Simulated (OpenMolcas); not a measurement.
# singlet [BH2]+: levels of theory compared

We compute a comparison of 6 runs (B3LYP/3-21G, PBE/3-21G, SVWN5/3-21G, MP2/3-21G, CISD/3-21G, CCSD(T)/3-21G) of singlet [BH2]+. 

The results are computed with OpenMolcas 26.06.

## 1. Starting point

[BH2]+: 3 atoms, total charge +1, spin state singlet. As SMILES of the parent species, `[BH2]`. The coordinates come from a GFN2-xTB relaxation. That shape belongs to the parent species and isn't relaxed for this state.

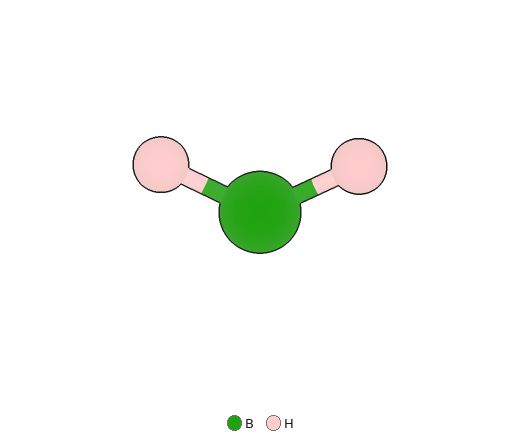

Viewed from a chosen angle; boron green, hydrogen pink.

## 2. A single-point energy at B3LYP/3-21G (run 1)

Input file calc.input:

```
* BH2 Kohn-Sham DFT
>>> EXPORT MOLCAS_PRINT=2

&GATEWAY
  BasLib = $CurrDir
  BasisSet
  B.3-21G....
  B1 0.262840 -0.166230 0.128640 angstrom
  End of Basis
  BasisSet
  H.3-21G....
  H2 0.280020 0.985320 0.260980 angstrom
  H3 -0.542860 -0.819090 -0.389630 angstrom
  End of Basis

&SEWARD
  GridInput
  Grid=UltraFine
  End of Grid

&SCF
  Charge = 1
  KSDFT = B3LYP
  Thresholds = 1e-10 1e-07 1e-07 1e-05
  PrOrbitals = 1 1
```

The basis set 3-21G is read from a file made from the Basis Set Exchange's data (not shown).

On the command line:

```
$ export MOLCAS_MEM=1860
$ pymolcas calc.input > calc.log
```

Standard output:

```text
--- Start Module: gateway ---
[...]
--- Stop Module: gateway /rc=_RC_ALL_IS_WELL_ ---
--- Start Module: seward ---
[...]
      Basis functions           13
--- Stop Module: seward /rc=_RC_ALL_IS_WELL_ ---
--- Start Module: scf ---
[...]
       Convergence after  11 Iterations
[...]
::    Total KS-DFT energy                             -25.4461415222
[...]
      Total spin, S                                     0.0000000000
[...]
      Total electronic charge=    6.000000
      Total            charge=    1.000000
[...]
      Dipole Moment (debye):
      Origin of the operator (angstrom)=    0.2018   -0.1276    0.0988
                   X=  5.5531E-01               Y= -3.5125E-01               Z=  2.7179E-01           Total=  7.1107E-01
      Center of Charge (angstrom)
[...]
--- Stop Module: scf /rc=_RC_ALL_IS_WELL_ ---
[...]
```

It took 2.9 s on 1 thread of Intel Xeon Platinum 8488C (Sapphire Rapids), shared host; peak memory 0.37 GiB.

## 3. The energy at PBE/3-21G (run 2)

Input file calc.inp:

```
* BH2 Kohn-Sham DFT

&GATEWAY
 BASLIB
 $CurrDir
 BASISSET
 B.3-21G....
 B1 0.262840 -0.166230 0.128640 angstrom
 End of Basis
 BASISSET
 H.3-21G....
 H2 0.280020 0.985320 0.260980 angstrom
 H3 -0.542860 -0.819090 -0.389630 angstrom
 End of Basis

&SEWARD
 GRIDINPUT
 Grid=UltraFine
 End of Grid

&SCF
 CHARGE
 1
 KSDFT
 PBE
 THRESHOLDS
 1e-10 1e-07 1e-07 1e-05
 PRORBITALS
 1 1
```

The basis set 3-21G is read from a file made from the Basis Set Exchange's data (not shown).

On the command line:

```
$ export MOLCAS_MEM=1860
$ pymolcas calc.inp > calc.log
```

Standard output:

```text
--- Start Module: gateway ---
[...]
--- Stop Module: gateway /rc=_RC_ALL_IS_WELL_ ---
--- Start Module: seward ---
[...]
      Basis functions           13
--- Stop Module: seward /rc=_RC_ALL_IS_WELL_ ---
--- Start Module: scf ---
[...]
       Convergence after  11 Iterations
[...]
::    Total KS-DFT energy                             -25.3831788507
[...]
      Total spin, S                                     0.0000000000
[...]
      Total electronic charge=    6.000000
      Total            charge=    1.000000
[...]
      Dipole Moment (debye):
      Origin of the operator (angstrom)=    0.2018   -0.1276    0.0988
                   X=  5.3360E-01               Y= -3.3751E-01               Z=  2.6116E-01           Total=  6.8326E-01
      Center of Charge (angstrom)
[...]
--- Stop Module: scf /rc=_RC_ALL_IS_WELL_ ---
[...]
```

Run time: 2.8 s. Hardware: 1 thread of Intel Xeon Platinum 8488C (Sapphire Rapids), shared host; peak memory 0.37 GiB.

## 4. A single-point energy at SVWN5/3-21G (run 3)

Input file calc.inp:

```
* BH2 Kohn-Sham DFT
&GATEWAY
BasLib=$CurrDir
BasisSet
B.3-21G....
B1 0.262840 -0.166230 0.128640 angstrom
End of Basis
BasisSet
H.3-21G....
H2 0.280020 0.985320 0.260980 angstrom
H3 -0.542860 -0.819090 -0.389630 angstrom
End of Basis
&SEWARD
GridInput
Grid=UltraFine
End of Grid
&SCF
Charge=1
KSDFT=SVWN5
Thresholds=1e-10 1e-07 1e-07 1e-05
PrOrbitals=1 1
```

The basis set 3-21G is read from a file made from the Basis Set Exchange's data (not shown).

On the command line:

```
$ export MOLCAS_MEM=1860
$ pymolcas calc.inp > calc.log
```

Standard output:

```text
--- Start Module: gateway ---
[...]
--- Stop Module: gateway /rc=_RC_ALL_IS_WELL_ ---
--- Start Module: seward ---
[...]
      Basis functions           13
--- Stop Module: seward /rc=_RC_ALL_IS_WELL_ ---
--- Start Module: scf ---
[...]
       Convergence after  12 Iterations
[...]
::    Total KS-DFT energy                             -25.1103333415
[...]
      Total spin, S                                     0.0000000000
[...]
      Total electronic charge=    6.000000
      Total            charge=    1.000000
[...]
      Dipole Moment (debye):
      Origin of the operator (angstrom)=    0.2018   -0.1276    0.0988
                   X=  5.0670E-01               Y= -3.2050E-01               Z=  2.4799E-01           Total=  6.4882E-01
      Center of Charge (angstrom)
[...]
--- Stop Module: scf /rc=_RC_ALL_IS_WELL_ ---
[...]
```

Wall time 2.6 s (1 thread of Intel Xeon Platinum 8488C (Sapphire Rapids), shared host); peak memory 0.37 GiB.

Runs 4 to 5 aren't shown in full; the table further down has their settings and results.

## 5. The energy at CCSD(T)/3-21G (run 6)

Input file calc.inp:

```
* BH2 CCSD(T)
>>> EXPORT MOLCAS_PRINT=2
&GATEWAY
BASLIB=$CurrDir
BASISSET
B.3-21G....
B1 0.262840 -0.166230 0.128640 angstrom
End of Basis
BASISSET
H.3-21G....
H2 0.280020 0.985320 0.260980 angstrom
H3 -0.542860 -0.819090 -0.389630 angstrom
End of Basis
&SEWARD
&SCF
CHARGE=1
THRESHOLDS=1e-10 1e-07 1e-07 1e-05
PRORBITALS=1 1
&RASSCF
FILEORB=$Project.ScfOrb
SPIN=1
NACTEL=0 0 0
INACTIVE=3
RAS2=0
OUTORBITALS=Canonical
ORBLISTING=Nothing
&MOTRA
JOBIPH
FROZEN=1
&CCSDT
CCT
TRIPLES=2
ITERATIONS=80
ACCURACY=1e-08
EXTRAPOLATION=5 4
```

The basis set 3-21G is read from a file made from the Basis Set Exchange's data (not shown).

On the command line:

```
$ export MOLCAS_MEM=1860
$ pymolcas calc.inp > calc.log
```

Standard output:

```text
--- Start Module: gateway ---
[...]
--- Stop Module: gateway /rc=_RC_ALL_IS_WELL_ ---
[...]
      Basis functions           13
[...]
       Convergence after  11 Iterations
[...]
::    Total SCF energy                                -25.2823528865
[...]
      Total spin, S                                     0.0000000000
[...]
      Number of active orbitals                  0
[...]
      Spin quantum number                      0.0
[...]
      Active orbitals                            0
[...]
      Number of CSFs                             1
[...]
      Number of root(s) required                 1
[...]
      Convergence after  4 iterations
[...]
      Natural orbitals and occupation numbers for root  1
      ************************************************************************************************************************
      *                                                    Final results                                                     *
      ************************************************************************************************************************
[...]
::    RASSCF root number  1 Total energy:    -25.28235289
[...]
      Total electronic charge=    6.000000
      Total            charge=    1.000000
[...]
      Dipole Moment (debye):
      Origin of the operator (angstrom)=    0.2018   -0.1276    0.0988
                   X=  6.6180E-01               Y= -4.1859E-01               Z=  3.2390E-01           Total=  8.4742E-01
      Center of Charge (angstrom)
[...]
--- Start Module: motra ---
[...]
--- Stop Module: motra /rc=_RC_ALL_IS_WELL_ ---
--- Start Module: ccsdt ---
[...]
      Convergence after                    12  Iterations
      Total energy (diff) :     -25.33312887       0.00000000
[...]
 METHOD                       : CCSD+T(CCSD)+<T3(1)WT1> = CCSD(T)
[...]
       CCSD     =       -25.3331288743739
[...]
```

It took 2.3 s on 1 thread of Intel Xeon Platinum 8488C (Sapphire Rapids), shared host; peak memory 0.37 GiB.

## 6. All runs side by side

```
run          level  integration grid  frozen core orbitals  energy (Eh)  HOMO energy (eV)  LUMO energy (eV)  HOMO–LUMO gap (eV)  wall time
  1    B3LYP/3-21G         UltraFine                     –   -25.446142            -19.91            -12.55                7.36      2.9 s
  2      PBE/3-21G         UltraFine                     –   -25.383179            -18.56            -13.42                5.14      2.8 s
  3    SVWN5/3-21G         UltraFine                     –   -25.110333            -18.48            -13.62                4.86      2.6 s
  4      MP2/3-21G                 –                     1   -25.319114            -23.83             -7.96               15.87      1.6 s
  5     CISD/3-21G                 –                     1   -25.332505            -23.83             -7.96               15.87      1.8 s
  6  CCSD(T)/3-21G                 –                     1   -25.333565            -23.83             -7.96               15.87      2.3 s
```

## 7. What came out

| quantity | value |
| --- | --- |
| run 6: total energy | -25.33357 Eh |
| run 6: HOMO energy (Hartree–Fock orbitals) | -23.83 eV |
| run 6: LUMO energy (Hartree–Fock orbitals) | -7.96 eV |
| run 6: HOMO–LUMO gap (Hartree–Fock orbitals) | 15.87 eV |
| run 6: correlation energy (1 core orbital frozen) | -51.2 mEh |
| run 6: (T) correction | -0.44 mEh |

**Reading.** Over runs 1, 2, 3 the HOMO–LUMO gap runs from 4.86 eV (SVWN5/3-21G) to 7.36 eV (B3LYP/3-21G). Totals of different functionals can't be ranked against each other. All runs together took 14 s, the longest 2.9 s.
